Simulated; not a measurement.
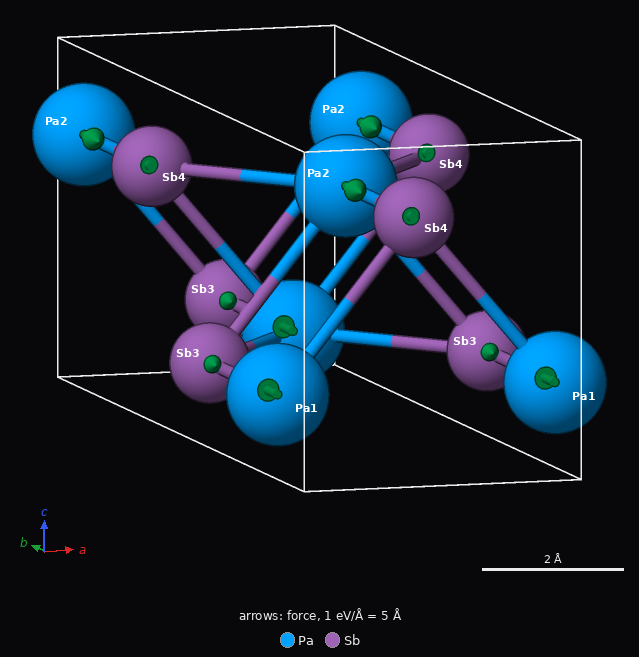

Starting geometry of a crystal of PaSb (built on the CrB type) (coarse preliminary run) with the computed forces as green arrows. Style: ball-and-stick. Shown: the conventional cell (2 times the calculation's cell), slightly off an axis. Lengths and directions refer to the drawn axes.

Case: volume 30.244 Å^3/atom.

Theory: DFT PBEsol, scalar-relativistic, plane waves, PAW. Settings: plane-wave cutoff 420 eV; k-point mesh 4 × 4 × 4; occupations gaussian; smearing width 0.05 eV; collinear spin; cell relaxed at fixed volume; force threshold 0.04 eV/Å; at most 40 steps.

Is this structure relaxed? If not, where do the atoms go?

It isn't relaxed: the largest force vector, on Pa atoms, is 0.15 eV/Å. The final displacements follow the starting forces only in part (cosine between the two patterns 0.76). The energy falls by 9.9 meV per cell of the calculation in 2 accepted moves (3 points after the start). Largest force component: 0.15 eV/Å at the start, 0.0041 eV/Å at the end. The pressure goes from −7.83 to −8.25 GPa. At 1 point the geometry stayed and the basis and grid were re-selected for the new cell (energy shift of less than 0.05 meV per cell of the calculation at most each time). The largest moves relative to the cell, 0.040 Å, are those of Pa1 and Pa2. Pa2 goes along −b. By element the largest moves are Pa 0.040 Å, Sb 0.013 Å. The drawn cell changes at constant volume: a 4.132 → 4.114 Å (−0.4 %), b 11.980 → 11.900 Å (−0.7 %), c 4.888 → 4.942 Å (+1.1 %). Near-neighbour distances that change, for instance: Pa1–Pa2 3.535 → 3.599 Å, Pa1–Sb3 3.302 → 3.253 Å, Pa1–Sb4 3.203 → 3.216 Å. The space group stays Cmcm (No. 63). Cost: 14 s on 4 threads of AMD EPYC 7B13 (Zen 3) (shared host), peak memory 0.72 GiB.
